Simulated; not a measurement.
**Cs$_{3}$P$_{3}$O: density, localisation and related maps**

```cif
data_structure
_symmetry_space_group_name_H-M 'P 1'
_symmetry_Int_Tables_number 1
_cell_length_a 7.0431
_cell_length_b 7.0431
_cell_length_c 7.0431
_cell_angle_alpha 90.000
_cell_angle_beta 90.000
_cell_angle_gamma 90.000
_cell_volume 349.37
loop_
_atom_site_label
_atom_site_type_symbol
_atom_site_fract_x
_atom_site_fract_y
_atom_site_fract_z
_atom_site_occupancy
Cs1 Cs 0.50000 0.50000 0.00000 1
Cs2 Cs 0.00000 0.50000 0.50000 1
Cs3 Cs 0.50000 0.00000 0.50000 1
P1 P 0.50000 0.00000 0.00000 1
P2 P 0.00000 0.50000 0.00000 1
P3 P 0.00000 0.00000 0.50000 1
O1 O 0.50000 0.50000 0.50000 1
```

Space group Pm-3m; a structure generated by program, which may or may not match a known phase; the SCF solution may not be the lowest one; spin-polarised.

These are results of an electronic-structure code, DFT PBE, scalar-relativistic, plane waves, PAW, not measurements.

In a PAW calculation such maps are meaningful between the atoms, not at the nuclei.

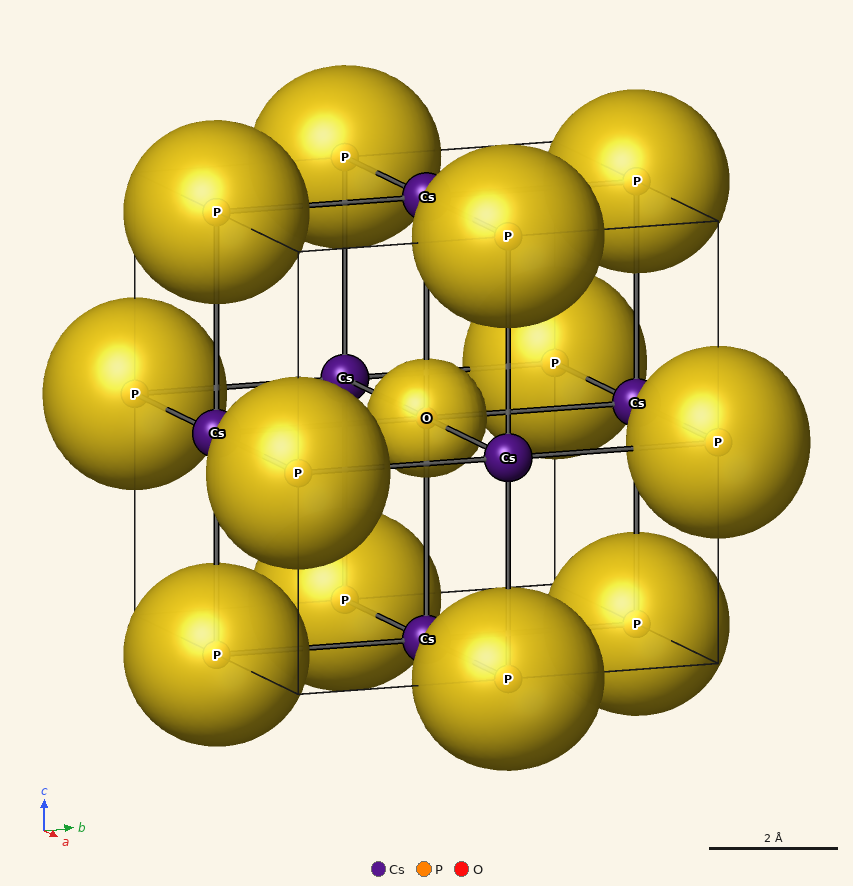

Figure 1. Isosurface of the magnetisation density (up minus down) at +0.05 e/Å³ (yellow), seen slightly off an axis. Sticks mark near contacts.

> Which atoms carry the moments, and with what signs?

The largest spin moments sit on P: +1.8 μB (×3); O: +1.0 μB in one cell of 7 atoms, with smaller moments on Cs (up to +0.07 μB): parallel main moments (a ferromagnetic arrangement) in this solution. The cell of the calculation (7 atoms) carries 8.0 μB of net spin moment.

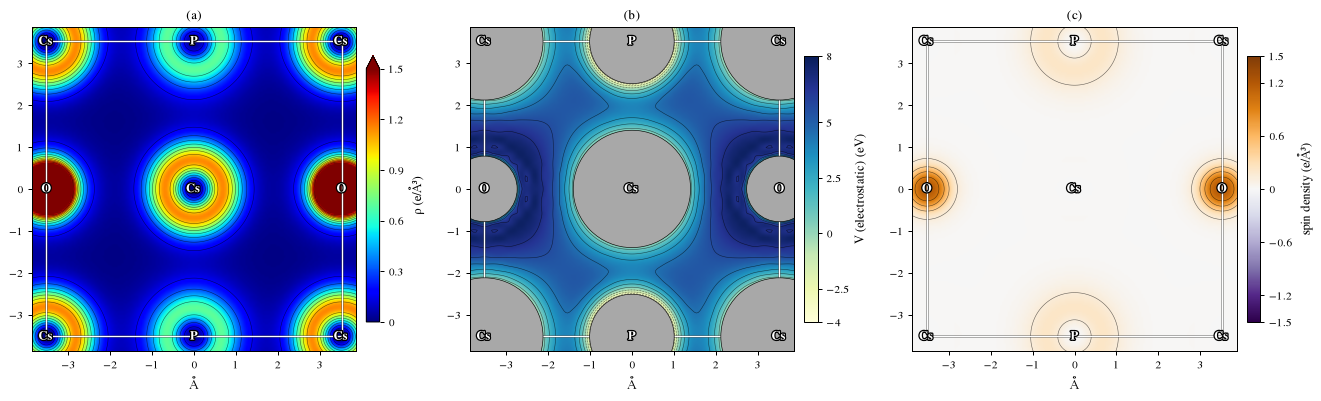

Figure 2. (a) valence charge density (pseudo); (b) electrostatic potential (local pseudopotential plus Hartree) felt by an electron; (c) magnetisation density (up minus down) on the (100) plane of the conventional cell. Grey discs cover the atomic cores in the potential map.

> Interpret the plot.

The plane passes through Cs, P and O nuclei.
Cs–O (3.52 Å): ρ at the midpoint is about 0.05 e/Å³.
Cs–P (3.52 Å): ρ is about 0.09 e/Å³ halfway.
Between the atoms the lowest density in this plane is 0.01 e/Å³.

Outside the cores the potential energy rises away from the atoms and is highest about 1.2 Å from the nearest atoms; its zero is arbitrary.

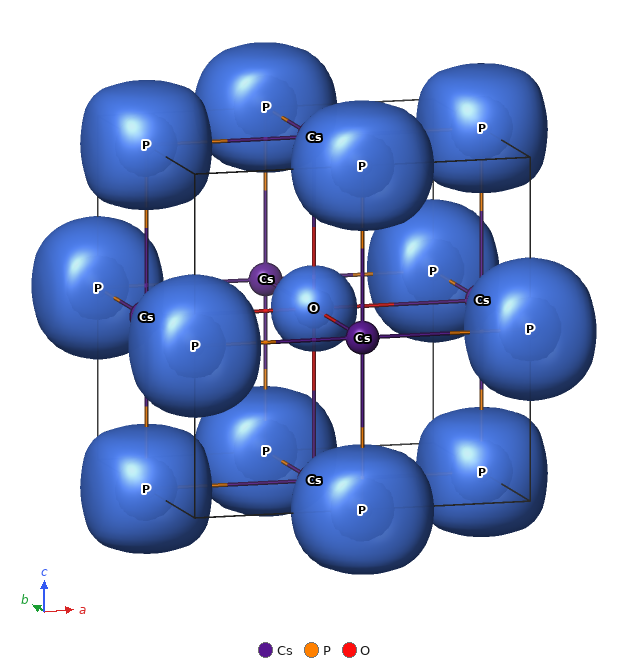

Figure 3. Isosurface of the ELF at 0.75 (blue), seen slightly off an axis. Only the valence region is drawn (cores and ρ < 0.01 e/Å³ removed). Sticks mark near contacts.

> Identify the bonds, lone pairs and shells in this picture.

The surface consists of one region wrapped around O (its valence shell) and three regions wrapped around P (the valence shell of each), counted in one cell of 7 atoms. Any copies at cell faces, edges or corners count once. Profiles from the grid: Cs–O (3.52 Å): the ELF is about 0.05 at the midpoint: no localised pair shows between them. Cs–P (3.52 Å): the ELF peaks at about 0.90 in the valence shell of P, 1.0 Å from its nucleus, and drops to about 0.10 between the two atoms; no localised pair shows between them.

Run time: the PBE cell relaxation behind this (7 atoms in its input) took 7.6 min of wall time on one thread of Arm Neoverse V2, with a peak memory of 0.95 GiB. The command was `dft run input.yaml --threads 1 --pin off --max-ram 2048MiB --backend cpu --events-out ev --progress --plain --runs-dir out`. The host was shared, and the program was a development build.
